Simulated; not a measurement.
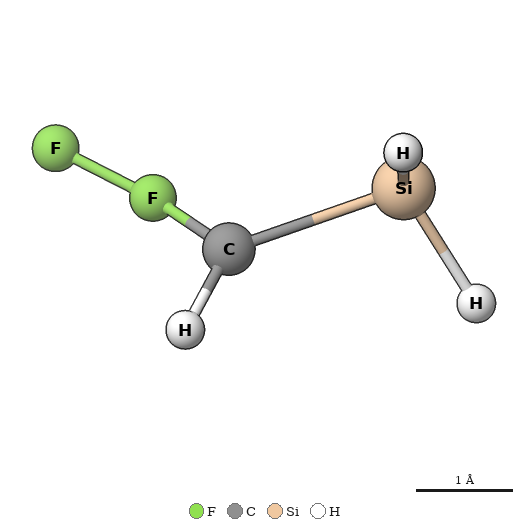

The picture shows the input geometry.

Input file:

```yaml
crystal:
  periodic: [false, false, false]
  atoms:
    - {symbol: F, position_ang: [-0.570325, -1.921780, -0.017977]}
    - {symbol: C, position_ang: [0.246093, -1.011243, 0.226701]}
    - {symbol: Si, position_ang: [-0.147791, 0.857174, -0.166250]}
    - {symbol: F, position_ang: [-1.256522, -2.880677, 0.204848]}
    - {symbol: H, position_ang: [1.176673, -1.394282, 0.675556]}
    - {symbol: H, position_ang: [-0.061560, 1.446456, 1.186299]}
    - {symbol: H, position_ang: [0.939344, 1.175554, -1.115222]}
basis:
  gaussian: {orbitals: def2-SVP}
total_charge: 1
hamiltonian: {xc: pbe, dispersion: d4}
relax: {f_tol: 0.03, max_steps: 250}
```

Command:

```sh
dft run in.yaml --threads 2 --pin off --events-out ev --progress --plain --max-ram 4352MiB
```

Output (its end):

```
824 factors; their error is unknown
mean field -14369.86325750 eV, -528.0827344701 hartree, gradient 1.0e-5 eV, S^2 0.000000; 1 other end points of the search recorded, 0 dependent functions left out
the calculation of the forces begins
reference -14369.86328390 eV, -528.0827354402 hartree; 20, 20 occupied and 55, 55 virtual orbitals, 824 factors
Total energy: -14369.94939297 eV, -528.0858998900 hartree
Atom 0 at     0.065061    -1.331304    -1.722131 Å, force     0.000631     0.001697     0.005503 eV/Å
Atom 1 at     0.201482    -1.404368    -0.466470 Å, force     0.000826    -0.005339    -0.006610 eV/Å
Atom 2 at    -0.080499     0.176470     0.654131 Å, force    -0.000592     0.003390     0.003715 eV/Å
Atom 3 at     0.173735    -0.371934     2.146012 Å, force     0.000242    -0.000638    -0.003411 eV/Å
Atom 4 at     0.490561    -2.433370    -0.127234 Å, force    -0.000887    -0.000139     0.001211 eV/Å
Atom 5 at    -1.505864     0.530273     0.360211 Å, force    -0.001214    -0.000332    -0.000062 eV/Å
Atom 6 at     0.981436     1.105435     0.149436 Å, force     0.000995     0.001362    -0.000346 eV/Å
Dipole moment:     0.002583    -0.173811    -0.513213 e Å
```

The calculation behind this (7 atoms in its input) took 57 s on 2 threads of Arm Neoverse V1. The host was shared, and the program was a development build.
